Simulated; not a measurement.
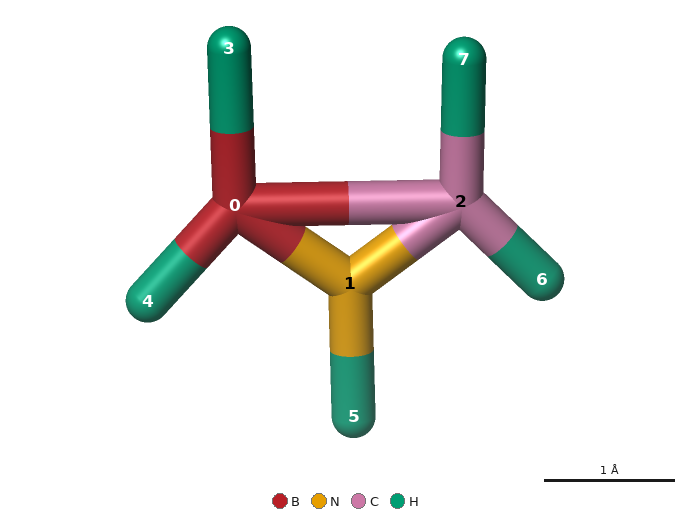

The picture shows the input geometry. Atoms are numbered from 0, in the order of the input.

Input:

```yaml
crystal:
  periodic: [false, false, false]
  atoms:
    - {symbol: B, position_ang: [-0.460152, 0.574639, -0.501618]}
    - {symbol: N, position_ang: [0.012650, 0.219592, 0.431139]}
    - {symbol: C, position_ang: [0.458036, -0.738460, 0.203982]}
    - {symbol: H, position_ang: [-0.494019, -0.010551, -1.651069]}
    - {symbol: H, position_ang: [-0.807592, 1.447728, -0.101536]}
    - {symbol: H, position_ang: [0.035879, 0.721832, 1.398517]}
    - {symbol: H, position_ang: [0.792944, -0.898263, 1.027931]}
    - {symbol: H, position_ang: [0.462255, -1.316517, -0.807346]}
basis:
  gaussian: {orbitals: def2-SVP}
magnetization: {spin_polarized: true, initial_magnetization: 1}
hamiltonian: {xc: pbe, dispersion: d4}
relax: {f_tol: 0.03, max_steps: 250}
```

It was started with:

```sh
dft run in.yaml --threads 2 --pin off --events-out ev --progress --plain --max-ram 4352MiB
```

What the program printed (its end):

```
774 factors; their error is unknown
mean field -3276.93591106 eV, -120.4251735443 hartree, gradient 1.1e-5 eV, S^2 0.755679; 1 other end points of the search recorded, 0 dependent functions left out
the calculation of the forces begins
reference -3276.93594346 eV, -120.4251747351 hartree; 12, 11 occupied and 55, 56 virtual orbitals, 774 factors
Total energy: -3277.03092352 eV, -120.4286651880 hartree
Atom 0 at    -0.664808     0.871400    -0.651432 Å, force    -0.002177     0.012957     0.006099 eV/Å
Atom 1 at     0.019604     0.188181     0.396548 Å, force    -0.011631    -0.000301    -0.020726 eV/Å
Atom 2 at     0.660932    -1.021201     0.372739 Å, force     0.001350    -0.000380     0.001809 eV/Å
Atom 3 at    -0.715687     0.348049    -1.747804 Å, force     0.003171    -0.004805     0.002993 eV/Å
Atom 4 at    -1.164851     1.948558    -0.394084 Å, force     0.007463    -0.015507    -0.000305 eV/Å
Atom 5 at     0.045675     0.652980     1.310149 Å, force     0.004380     0.000111     0.006477 eV/Å
Atom 6 at     1.140719    -1.402526     1.282626 Å, force     0.000372    -0.001834    -0.002197 eV/Å
Atom 7 at     0.678417    -1.585441    -0.568742 Å, force    -0.002928     0.009757     0.005849 eV/Å
Dipole moment:     0.200106    -0.152629     0.391683 e Å
```

The run behind this (8 atoms in its input) needed 13 s (wall time) on 2 threads of Arm Neoverse V1. The host was shared with other jobs. The program was a development build.
